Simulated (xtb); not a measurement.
# A workflow on GaHI2 (SMILES [I][GaH][I]), part 2 of 2

xtb 6.7.1 later snapshot. Earlier steps stand in the parts before.

### Step 3. Vibrational wavenumbers at GFN1-xTB (ALPB methanol) (run 2)

Input file .CHRG:

```
0
```

Input file .UHF:

```
0
```

Input file struc.xyz:

```xyz
4
start
I     -2.30949900     0.04533400    -0.68031600
Ga     0.13918400     0.22353000    -0.04880600
I      1.23569300    -1.77700400     1.05699800
H      0.93462100     1.50814000    -0.32786600
```

Run with:

```
$ xtb struc.xyz --hess --alpb methanol --gfn1 -P 1 | tee struc.out
```

The log of the run, cut to the lines that bear on the results:

```text
* xtb version 6.7.1
[...]
[WARNING] Please study the warnings concerning your input carefully
-1- prog_main_parseArguments: The use of '--gfn1' is discouraged, please use '--gfn 1' next time
########################################################################
[...]
      * Solvation model:               ALPB
        Solvent                        methanol
[...]
        Solvent mass                       3.2040E+01 g/mol
[...]
          :  # basis functions                  32          :
[...]
          :  # electrons                        18          :
[...]
          :  Hamiltonian                  GFN1-xTB          :
[...]
          :  net charge                          0          :
          :  unpaired electrons                  0          :
[...]
   *** convergence criteria satisfied after 10 iterations ***
[...]
         ::                     SUMMARY                     ::
         :::::::::::::::::::::::::::::::::::::::::::::::::::::
         :: total energy              -9.915180720147 Eh    ::
         :: w/o Gsasa/hb/shift        -9.902229085886 Eh    ::
         :: gradient norm              0.000076752295 Eh/a0 ::
         :: HOMO-LUMO gap              5.090496451930 eV    ::
         ::.................................................::
         :: SCC energy                -9.941578228558 Eh    ::
         :: -> electrostatic           0.001350952829 Eh    ::
         :: -> Gsolv                  -0.012976468060 Eh    ::
         ::    -> Gelec               -0.000024833799 Eh    ::
         ::    -> Gsasa               -0.017310994026 Eh    ::
         ::    -> Ghb                 -0.000016031607 Eh    ::
         ::    -> Gshift               0.004375391373 Eh    ::
         :: repulsion energy           0.027948579110 Eh    ::
         :: dispersion energy         -0.001551070700 Eh    ::
         :: halogen bond corr.         0.000000000000 Eh    ::
[...]
         9        2.0000           -0.4150120             -11.2931 (HOMO)
        10                         -0.2279397              -6.2026 (LUMO)
[...]
          | TOTAL ENERGY               -9.915180721959 Eh   |
          | TOTAL ENTHALPY             -9.901046848015 Eh   |
          | TOTAL FREE ENERGY          -9.939246953445 Eh   |
          | GRADIENT NORM               0.000076760621 Eh/α |
[...]
```

Standard error:

```text
normal termination of xtb
```

It also wrote vibspectrum:

```text
$vibrational spectrum
#  mode     symmetry     wave number   IR intensity    selection rules
#                         cm**(-1)      (km*mol⁻¹)        IR
     1                      -0.00         0.00000          -
     2                      -0.00         0.00000          -
     3                       0.00         0.00000          -
     4                       0.00         0.00000          -
     5                       0.00         0.00000          -
     6                       0.00         0.00000          -
     7        a             77.55         3.76957         YES
     8        a            260.61        17.34511         YES
     9        a            336.11        60.21347         YES
    10        a            364.77       120.56919         YES
    11        a            635.40       341.18630         YES
    12        a           1943.58       704.59851         YES
$end
```

Wall time 0.15 s (1 thread of Arm Neoverse N1, shared host).

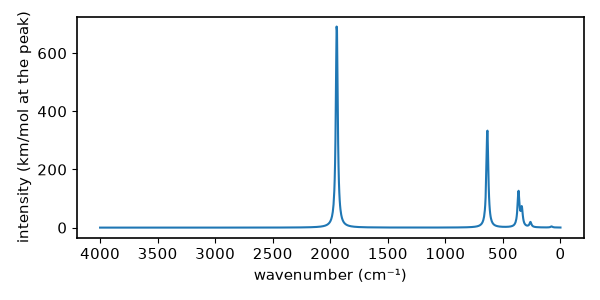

Harmonic infrared spectrum, unscaled, lines broadened by 10 cm⁻¹.

### Step 4. Vibrational wavenumbers at GFN1-xTB (ALPB methanol) (run 3)

Input file xcontrol:

```
$thermo
   temp=50.0,100.0,200.0,300.0,400.0,500.0
$end
```

Input file input.xyz:

```xyz
4
GaHI2
I     -2.30950     0.04533    -0.68032
Ga     0.13918     0.22353    -0.04881
I      1.23569    -1.77700     1.05700
H      0.93462     1.50814    -0.32787
```

Run with:

```
$ xtb input.xyz --hess --alpb methanol -u 0 --input xcontrol --gfn 1 > run.log 2> xtb.err
```

The log of the run, cut to the lines that bear on the results:

```text
* xtb version 6.7.1
[...]
      * Solvation model:               ALPB
        Solvent                        methanol
[...]
        Solvent mass                       3.2040E+01 g/mol
[...]
          :  # basis functions                  32          :
[...]
          :  # electrons                        18          :
[...]
          :  Hamiltonian                  GFN1-xTB          :
[...]
          :  net charge                          0          :
          :  unpaired electrons                  0          :
[...]
   *** convergence criteria satisfied after 10 iterations ***
[...]
         ::                     SUMMARY                     ::
         :::::::::::::::::::::::::::::::::::::::::::::::::::::
         :: total energy              -9.915180719718 Eh    ::
         :: w/o Gsasa/hb/shift        -9.902229090761 Eh    ::
         :: gradient norm              0.000076762790 Eh/a0 ::
         :: HOMO-LUMO gap              5.090500043245 eV    ::
         ::.................................................::
         :: SCC energy                -9.941578331860 Eh    ::
         :: -> electrostatic           0.001350959732 Eh    ::
         :: -> Gsolv                  -0.012976464235 Eh    ::
         ::    -> Gelec               -0.000024835277 Eh    ::
         ::    -> Gsasa               -0.017310988137 Eh    ::
         ::    -> Ghb                 -0.000016032193 Eh    ::
         ::    -> Gshift               0.004375391373 Eh    ::
         :: repulsion energy           0.027948683079 Eh    ::
         :: dispersion energy         -0.001551070938 Eh    ::
         :: halogen bond corr.         0.000000000000 Eh    ::
[...]
         9        2.0000           -0.4150120             -11.2931 (HOMO)
        10                         -0.2279397              -6.2026 (LUMO)
[...]
          | TOTAL ENERGY               -9.915180721531 Eh   |
          | TOTAL ENTHALPY             -9.895706421190 Eh   |
          | TOTAL FREE ENERGY          -9.966522211307 Eh   |
          | GRADIENT NORM               0.000076770196 Eh/α |
[...]
```

Standard error:

```text
normal termination of xtb
```

It also wrote vibspectrum:

```text
$vibrational spectrum
#  mode     symmetry     wave number   IR intensity    selection rules
#                         cm**(-1)      (km*mol⁻¹)        IR
     1                      -0.00         0.00000          -
     2                      -0.00         0.00000          -
     3                      -0.00         0.00000          -
     4                       0.00         0.00000          -
     5                       0.00         0.00000          -
     6                       0.00         0.00000          -
     7        a             77.55         3.76959         YES
     8        a            260.61        17.34513         YES
     9        a            336.12        60.21321         YES
    10        a            364.77       120.56954         YES
    11        a            635.40       341.18649         YES
    12        a           1943.57       704.59919         YES
$end
```

Wall time 0.15 s (1 thread of Arm Neoverse N1, shared host).

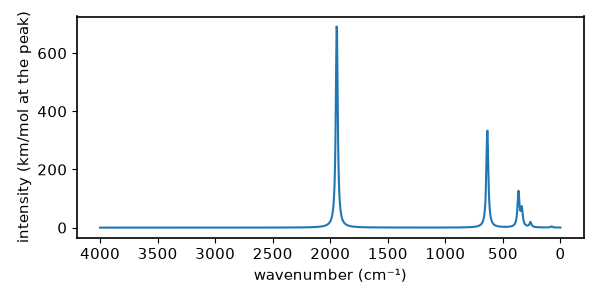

Harmonic infrared spectrum, unscaled, lines broadened by 10 cm⁻¹.

### Step 5. Results

The summary covers parts 1 to 2.

| quantity | value |
| --- | --- |
| run 1, GFN1-xTB: total energy at the end | -9.91518 Eh |
| run 1, GFN1-xTB: dipole moment | 1.41 D |
| run 1, GFN1-xTB: HOMO energy | -11.29 eV |
| run 1, GFN1-xTB: LUMO energy | -6.20 eV |
| run 1, GFN1-xTB: HOMO–LUMO gap | 5.09 eV |
| run 1, GFN1-xTB: dispersion energy | -4.07 kJ/mol |
| run 1, GFN1-xTB: solvent term in the energy | -34.1 kJ/mol |
| run 2, GFN1-xTB: lowest harmonic wavenumber | 78 cm⁻¹ |
| run 2, GFN1-xTB: highest harmonic wavenumber | 1944 cm⁻¹ |
| run 2, GFN1-xTB: zero-point energy | 21.6 kJ/mol |

What this shows: The optimisation (run 1, GFN1-xTB) took 13 steps and changed the energy by -0.028 eV. All 6 modes (run 2, GFN1-xTB) are real, so the shape is a minimum at this level. All 6 modes (run 3, GFN1-xTB) are real, so the shape is a minimum at this level. Mulliken charges (run 3, GFN1-xTB) run from -0.10 on H4 to +0.16 on Ga2.
